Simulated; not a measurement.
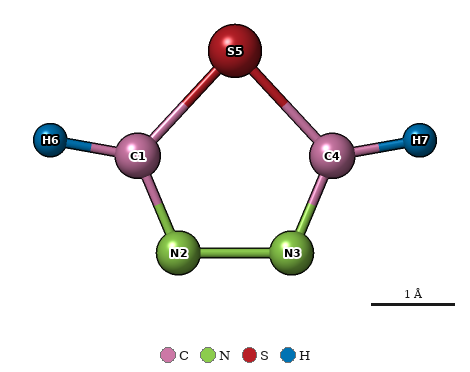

Fig. 1: The starting structure (ball-and-stick view, seen on its broad side; atoms are numbered from 1 in the order of the input).

# Geometry relaxation, with input and output: C2H2N2S (charge +1)

The run: geometry relaxation of C2H2N2S (1,3,4-Thiadiazole), charge +1, multiplicity 2. Method and program: HF/6-31G*, UHF.

The geometry was optimised with HF/6-31G*. Figures and captions count atoms from 1; the log counts them from 0 in places.

### Input
```yaml
crystal:
  periodic: [false, false, false]
  atoms:
    - {symbol: C, position_ang: [-0.447727, 0.684511, 0.846897]}
    - {symbol: N, position_ang: [-1.241988, -0.106932, 0.247955]}
    - {symbol: N, position_ang: [-0.619829, -0.851145, -0.711907]}
    - {symbol: C, position_ang: [0.621902, -0.594867, -0.803504]}
    - {symbol: S, position_ang: [1.186657, 0.610675, 0.295686]}
    - {symbol: H, position_ang: [-0.764961, 1.343406, 1.629333]}
    - {symbol: H, position_ang: [1.265936, -1.085649, -1.504460]}
basis:
  gaussian:
    orbitals: "6-31G*"
total_charge: 1
magnetization:
  spin_polarized: true
  initial_magnetization: 1
hamiltonian:
  xc: hf
relax: {}
```

Run on 1 thread of Intel Xeon (Granite Rapids), 64 GiB of memory available, shared host.

Launch command:
```bash
dft run run.yaml --threads 1 --pin off --max-ram 3480MiB --events-out events.jsonl --progress --plain --runs-dir runs
```

### What the program printed
```
The last accepted step is kept in runs//last_step.txt (removed where the run ends without a failure and the disk answers)
Functional definition: HF
  name "HF"
  exchange = exact_x
  correlation = 0
895 factors; integrals over basis functions are off by at most 2.6e-4 eV
mean field evaluation 1: about -15854.8297 eV, gradient 3.3e1 eV
mean field evaluation 2: about -15854.9872 eV, gradient 3.3e1 eV
mean field evaluation 4: about -15861.0440 eV, gradient 4.3e0 eV
mean field evaluation 8: about -15861.4101 eV, gradient 7.9e-1 eV
mean field evaluation 16: about -15861.5139 eV, gradient 2.0e-5 eV
mean field evaluation 32: about -15861.4004 eV, gradient 2.5e-1 eV
mean field evaluation 64: about -15860.8890 eV, gradient 4.7e0 eV
mean field evaluation 96: about -15861.4802 eV, gradient 1.8e0 eV
mean field evaluation 128: about -15861.6383 eV, gradient 5.5e-3 eV
mean field evaluation 160: about -15861.2572 eV, gradient 1.2e0 eV
mean field evaluation 192: about -15860.9173 eV, gradient 1.7e0 eV
mean field evaluation 224: about -15861.8842 eV, gradient 1.4e-4 eV
mean field evaluation 256: about -15860.2404 eV, gradient 1.0e0 eV
mean field evaluation 288: about -15861.8124 eV, gradient 6.9e-1 eV
mean field evaluation 320: about -15843.2115 eV, gradient 1.5e1 eV
mean field evaluation 352: about -15861.6523 eV, gradient 6.8e-1 eV
mean field evaluation 384: about -15861.7850 eV, gradient 9.6e-1 eV
mean field evaluation 416: about -15861.5597 eV, gradient 3.7e-1 eV
mean field evaluation 448: about -15861.5139 eV, gradient 8.2e-5 eV
mean field -15861.88419777 eV, -582.9134926970 hartree, gradient 1.1e-5 eV, S^2 0.851799; 7 other end points of the search recorded, 0 dependent functions left out
the calculation of the forces begins
reference -15861.88419777 eV, -582.9134926970 hartree; 22, 21 occupied and 61, 62 virtual orbitals, 895 factors
relax step   1: F+E_penalty+E_count = -15861.88419777 eV  Δ(F+E_penalty+E_count) = +0.000e0 eV  max|allowed force component| = 4.238e0 eV/Å  Δτ_max = 0.0000 Å  (775 SCF iters, accepted)
these checks for a lower state are left out or cut short: starts, cluster_reference, orbital_swaps, neighbouring_geometries, increment
895 factors; integrals over basis functions are off by at most 2.6e-4 eV
mean field evaluation 480: about -15862.3189 eV, gradient 2.2e-5 eV
mean field -15862.31888067 eV, -582.9294669988 hartree, gradient 2.2e-5 eV, S^2 0.855834; 1 other end points of the search recorded, 0 dependent functions left out
the calculation of the forces begins
reference -15862.31888067 eV, -582.9294669988 hartree; 22, 21 occupied and 61, 62 virtual orbitals, 895 factors
relax step   2: F+E_penalty+E_count = -15862.31888067 eV  Δ(F+E_penalty+E_count) = -4.347e-1 eV  max|allowed force component| = 1.661e0 eV/Å  Δτ_max = 0.0816 Å  (147 SCF iters, accepted)
these checks for a lower state are left out or cut short: starts, cluster_reference, orbital_swaps, neighbouring_geometries, increment
895 factors; integrals over basis functions are off by at most 2.6e-4 eV
mean field -15862.38534385 eV, -582.9319094755 hartree, gradient 2.5e-5 eV, S^2 0.861289; 1 other end points of the search recorded, 0 dependent functions left out
the calculation of the forces begins
reference -15862.38534385 eV, -582.9319094755 hartree; 22, 21 occupied and 61, 62 virtual orbitals, 895 factors
relax step   3: F+E_penalty+E_count = -15862.38534385 eV  Δ(F+E_penalty+E_count) = -6.646e-2 eV  max|allowed force component| = 2.108e-1 eV/Å  Δτ_max = 0.0421 Å  (152 SCF iters, accepted)
these checks for a lower state are left out or cut short: starts, cluster_reference, orbital_swaps, neighbouring_geometries, increment
895 factors; integrals over basis functions are off by at most 2.6e-4 eV
mean field evaluation 512: about -15861.0824 eV, gradient 4.3e-1 eV
mean field -15862.38781046 eV, -582.9320001216 hartree, gradient 2.9e-5 eV, S^2 0.863231; 1 other end points of the search recorded, 0 dependent functions left out
the calculation of the forces begins
reference -15862.38781046 eV, -582.9320001216 hartree; 22, 21 occupied and 61, 62 virtual orbitals, 895 factors
relax step   4: F+E_penalty+E_count = -15862.38781046 eV  Δ(F+E_penalty+E_count) = -2.467e-3 eV  max|allowed force component| = 8.332e-2 eV/Å  Δτ_max = 0.0058 Å  (137 SCF iters, accepted)
these checks for a lower state are left out or cut short: starts, cluster_reference, orbital_swaps, neighbouring_geometries, increment
895 factors; integrals over basis functions are off by at most 2.6e-4 eV
mean field -15862.38817055 eV, -582.9320133550 hartree, gradient 2.5e-5 eV, S^2 0.864079; 1 other end points of the search recorded, 0 dependent functions left out
the calculation of the forces begins
reference -15862.38817055 eV, -582.9320133550 hartree; 22, 21 occupied and 61, 62 virtual orbitals, 895 factors
relax step   5: F+E_penalty+E_count = -15862.38817055 eV  Δ(F+E_penalty+E_count) = -3.601e-4 eV  max|allowed force component| = 3.771e-2 eV/Å  Δτ_max = 0.0039 Å  (130 SCF iters, accepted)
these checks for a lower state are left out or cut short: starts, cluster_reference, orbital_swaps, neighbouring_geometries, increment
895 factors; integrals over basis functions are off by at most 2.6e-4 eV
mean field -15862.38816479 eV, -582.9320131431 hartree, gradient 2.4e-5 eV, S^2 0.864097; 1 other end points of the search recorded, 0 dependent functions left out
the calculation of the forces begins
reference -15862.38816479 eV, -582.9320131431 hartree; 22, 21 occupied and 61, 62 virtual orbitals, 895 factors
relax step   6: F+E_penalty+E_count = -15862.38816479 eV  Δ(F+E_penalty+E_count) = +5.764e-6 eV  max|allowed force component| = 2.345e-2 eV/Å  Δτ_max = 0.0031 Å  (121 SCF iters, rejected (line search))
these checks for a lower state are left out or cut short: starts, cluster_reference, orbital_swaps, neighbouring_geometries, increment
895 factors; integrals over basis functions are off by at most 2.6e-4 eV
mean field evaluation 544: about -15862.3882 eV, gradient 2.5e-5 eV
mean field -15862.38821744 eV, -582.9320150781 hartree, gradient 2.5e-5 eV, S^2 0.863995; 1 other end points of the search recorded, 0 dependent functions left out
the calculation of the forces begins
reference -15862.38821744 eV, -582.9320150781 hartree; 22, 21 occupied and 61, 62 virtual orbitals, 895 factors
relax step   7: F+E_penalty+E_count = -15862.38821744 eV  Δ(F+E_penalty+E_count) = -4.689e-5 eV  max|allowed force component| = 7.557e-3 eV/Å  Δτ_max = 0.0015 Å  (117 SCF iters, accepted)
these checks for a lower state are left out or cut short: starts, cluster_reference, orbital_swaps, neighbouring_geometries, increment
895 factors; integrals over basis functions are off by at most 2.6e-4 eV
mean field -15862.38822094 eV, -582.9320152065 hartree, gradient 4.9e-5 eV, S^2 0.864019; 1 other end points of the search recorded, 0 dependent functions left out
the calculation of the forces begins
reference -15862.38822094 eV, -582.9320152065 hartree; 22, 21 occupied and 61, 62 virtual orbitals, 895 factors
relax step   8: F+E_penalty+E_count = -15862.38822094 eV  Δ(F+E_penalty+E_count) = -3.492e-6 eV  max|allowed force component| = 1.955e-3 eV/Å  Δτ_max = 0.0003 Å  (110 SCF iters, accepted)
895 factors; integrals over basis functions are off by at most 2.6e-4 eV
mean field evaluation 576: about -15862.3882 eV, gradient 9.6e-4 eV
mean field evaluation 608: about -15862.3232 eV, gradient 8.1e-1 eV
mean field evaluation 640: about -15861.0808 eV, gradient 2.0e0 eV
mean field evaluation 672: about -15861.2064 eV, gradient 6.3e-1 eV
mean field evaluation 704: about -15862.3879 eV, gradient 4.6e-2 eV
```

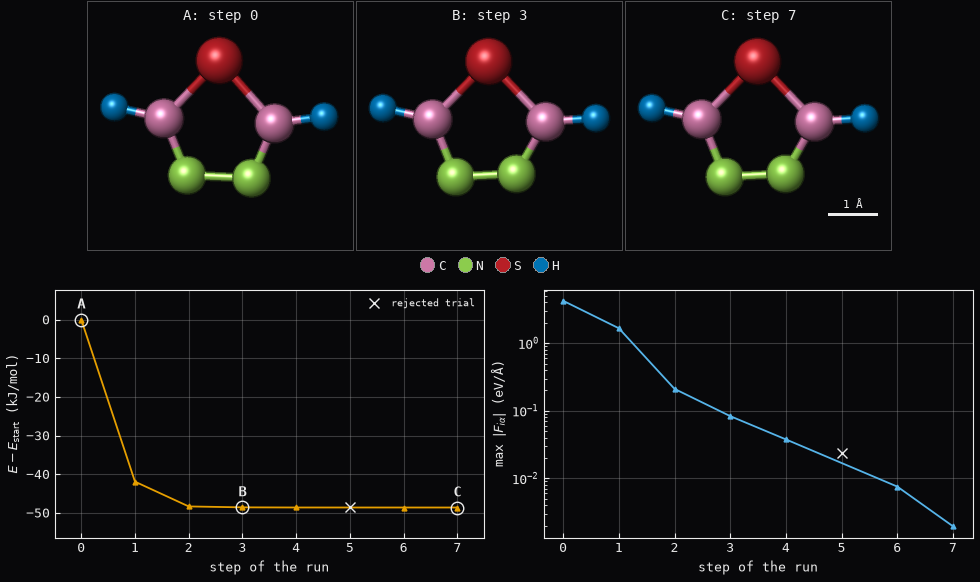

Fig. 2: Frames of the relaxation (ball-and-stick view, seen at a tilt) above the curves, on which the letters mark them (the first geometry is step 0 here and step 1 in the log).

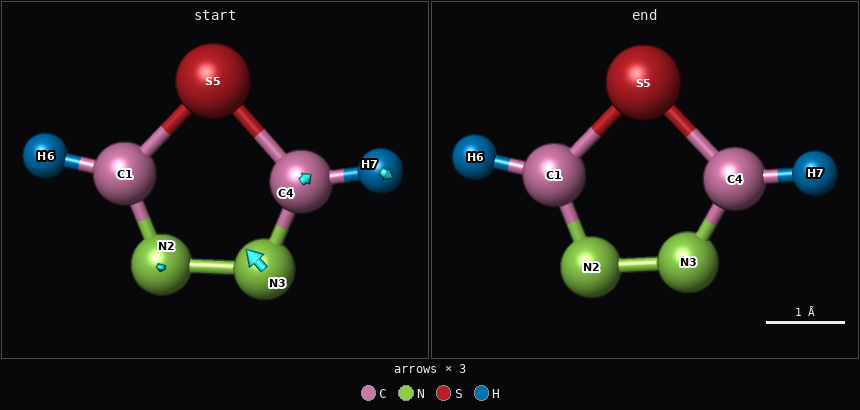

Fig. 3: Before (left) and after (right) the relaxation, at one scale (ball-and-stick view, seen at a tilt). The teal arrows give the displacements, magnified 3 times. After 7 geometry steps the energy has fallen by 48.6 kJ/mol. The largest force component goes from 4.2 to 0.002 eV/Å. The line search rejected the trial step at point 5 (counted from 0) and went back. The largest move after the best rigid fit is that of N3, 0.12 Å. By element the largest moves are N 0.12 Å, H 0.07 Å, C 0.06 Å, S 0.02 Å. Distances before and after: N2–N3 1.365 → 1.293 Å, C1–N2 1.271 → 1.285 Å, C4–S5 1.726 → 1.716 Å, C1–S5 1.726 → 1.734 Å. Among the angles that change: N2–N3–C4 112.7° → 124.5°, N3–C4–S5 114.5° → 105.9°, S5–C4–H7 122.7° → 128.6°. (Atoms are counted from 1 in the order of the input.)

```
mean field -15862.38822094 eV, -582.9320152065 hartree, gradient 4.9e-5 eV, S^2 0.864019; 4 other end points of the search recorded, 0 dependent functions left out
the calculation of the forces begins
reference -15862.38822094 eV, -582.9320152065 hartree; 22, 21 occupied and 61, 62 virtual orbitals, 895 factors
Total energy: -15862.38822094 eV, -582.9320152065 hartree
Atom 0 at    -0.466870     0.679718     0.847492 Å, force     0.001259    -0.000080    -0.000443 eV/Å
Atom 1 at    -1.275168    -0.117817     0.246315 Å, force    -0.001477     0.000838     0.000945 eV/Å
Atom 2 at    -0.582360    -0.765214    -0.632877 Å, force     0.001560    -0.000753    -0.000858 eV/Å
Atom 3 at     0.673821    -0.603877    -0.828046 Å, force    -0.000510     0.001155     0.001389 eV/Å
Atom 4 at     1.172637     0.599602     0.288173 Å, force    -0.000007     0.000822     0.000853 eV/Å
Atom 5 at    -0.787033     1.338428     1.630420 Å, force    -0.000788    -0.000236     0.000069 eV/Å
Atom 6 at     1.264963    -1.130839    -1.551477 Å, force    -0.000037    -0.001745    -0.001955 eV/Å
Dipole moment:     0.346320    -0.082865    -0.187223 e Å
```

### Trajectory as extended XYZ (Å, eV, eV/Å), 8 frames, from step=1 to step=8
```
7
Properties=species:S:1:pos:R:3:forces:R:3 step=1 energy=-15861.88420
C    -0.4477    0.6845    0.8469   -0.0301  -0.5400  -0.5567
N    -1.2420   -0.1069    0.2480   -1.7952  -1.5728  -1.1259
N    -0.6198   -0.8511   -0.7119    0.1916   4.0995   4.2379
C     0.6219   -0.5949   -0.8035    2.1963  -1.1572  -1.8493
S     1.1867    0.6107    0.2957   -0.4734  -0.7262  -0.6231
H    -0.7650    1.3434    1.6293   -0.2028  -0.0370   0.0193
H     1.2659   -1.0856   -1.5045    0.1135  -0.0664  -0.1023
7
Properties=species:S:1:pos:R:3:forces:R:3 step=2 energy=-15862.31888
C    -0.4646    0.6789    0.8460    0.4242   0.2104   0.0976
N    -1.2751   -0.1034    0.2614   -0.4274  -1.2325  -1.1682
N    -0.5963   -0.7939   -0.6588    0.0280   1.5935   1.6613
C     0.6603   -0.6023   -0.8225    0.3099  -0.4835  -0.5955
S     1.1808    0.5962    0.2824   -0.2679  -0.0766  -0.0036
H    -0.7829    1.3385    1.6291    0.0146   0.0125   0.0096
H     1.2777   -1.1139   -1.5376   -0.0814  -0.0237  -0.0012
7
Properties=species:S:1:pos:R:3:forces:R:3 step=3 energy=-15862.38534
C    -0.4675    0.6768    0.8447    0.1438   0.2108   0.1762
N    -1.2803   -0.1155    0.2499    0.1036  -0.1418  -0.1747
N    -0.5832   -0.7644   -0.6318   -0.0937  -0.0268  -0.0012
C     0.6720   -0.6022   -0.8256    0.0811  -0.1141  -0.1465
S     1.1790    0.5970    0.2831   -0.2106   0.0738   0.1421
H    -0.7874    1.3356    1.6280    0.0317   0.0093  -0.0009
H     1.2674   -1.1273   -1.5483   -0.0559  -0.0110   0.0049
7
Properties=species:S:1:pos:R:3:forces:R:3 step=4 energy=-15862.38781
C    -0.4681    0.6803    0.8482    0.0559  -0.0379  -0.0453
N    -1.2768   -0.1175    0.2477    0.0768  -0.0074  -0.0395
N    -0.5813   -0.7649   -0.6326   -0.0833  -0.0044   0.0193
C     0.6743   -0.6038   -0.8285   -0.0049  -0.0257  -0.0167
S     1.1740    0.5971    0.2862   -0.0415   0.0763   0.0825
H    -0.7882    1.3393    1.6310    0.0096   0.0014  -0.0003
H     1.2661   -1.1305   -1.5519   -0.0124  -0.0024   0.0000
7
Properties=species:S:1:pos:R:3:forces:R:3 step=5 energy=-15862.38817
C    -0.4669    0.6792    0.8480    0.0094   0.0104  -0.0208
N    -1.2750   -0.1175    0.2452   -0.0145   0.0109   0.0377
N    -0.5825   -0.7648   -0.6330    0.0135  -0.0151  -0.0178
C     0.6739   -0.6043   -0.8274    0.0071   0.0087  -0.0147
S     1.1727    0.6007    0.2872   -0.0130  -0.0118   0.0142
H    -0.7870    1.3379    1.6310   -0.0032  -0.0012   0.0003
H     1.2647   -1.1313   -1.5511    0.0007  -0.0019   0.0011
7
Properties=species:S:1:pos:R:3:forces:R:3 step=6 energy=-15862.38817 accepted=F
C    -0.4670    0.6804    0.8467    0.0092  -0.0125   0.0234
N    -1.2747   -0.1187    0.2468   -0.0215   0.0162  -0.0046
N    -0.5824   -0.7656   -0.6325    0.0149   0.0000  -0.0076
C     0.6736   -0.6031   -0.8286    0.0061  -0.0135   0.0127
S     1.1730    0.5987    0.2896   -0.0055   0.0066  -0.0206
H    -0.7871    1.3389    1.6299   -0.0031   0.0006  -0.0010
H     1.2646   -1.1305   -1.5518   -0.0001   0.0024  -0.0024
7
Properties=species:S:1:pos:R:3:forces:R:3 step=7 energy=-15862.38822
C    -0.4668    0.6797    0.8475   -0.0008  -0.0022  -0.0022
N    -1.2752   -0.1178    0.2464   -0.0015  -0.0024  -0.0030
N    -0.5825   -0.7654   -0.6330    0.0027   0.0066   0.0069
C     0.6737   -0.6039   -0.8281   -0.0053   0.0031   0.0051
S     1.1725    0.5995    0.2881    0.0036   0.0014   0.0002
H    -0.7868    1.3385    1.6304   -0.0020  -0.0005   0.0005
H     1.2651   -1.1306   -1.5513    0.0031  -0.0061  -0.0076
7
Properties=species:S:1:pos:R:3:forces:R:3 step=8 energy=-15862.38822
C    -0.4669    0.6797    0.8475    0.0013  -0.0001  -0.0004
N    -1.2752   -0.1178    0.2463   -0.0015   0.0008   0.0009
N    -0.5824   -0.7652   -0.6329    0.0016  -0.0008  -0.0009
C     0.6738   -0.6039   -0.8280   -0.0005   0.0012   0.0014
S     1.1726    0.5996    0.2882    0.0000   0.0008   0.0009
H    -0.7870    1.3384    1.6304   -0.0008  -0.0002   0.0001
H     1.2650   -1.1308   -1.5515    0.0000  -0.0017  -0.0020
```

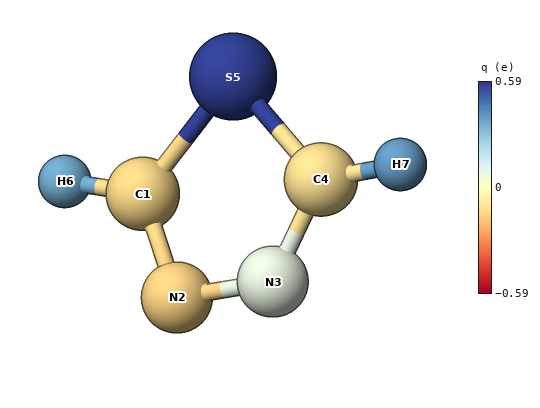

Fig. 4: Mulliken charges, as the colour of each atom (ball-and-stick view, seen at a tilt; atoms are numbered from 1 in the order of the input). By element: C −0.13 to −0.10, N −0.14 to +0.08, S +0.56 and H +0.35 to +0.38 e.

### Results in brief

```tsv
quantity	value
outcome	converged
total energy	−582.932015 hartree
basis functions	83
largest force	0.003 eV/Å
⟨S²⟩	0.864
SCF solution under orbital rotations	stable
wall time	33 s
peak memory	0.21 GiB
```

### Remarks

⟨S²⟩ is 0.86 against 0.75 for a pure state: the solution is spin-contaminated.
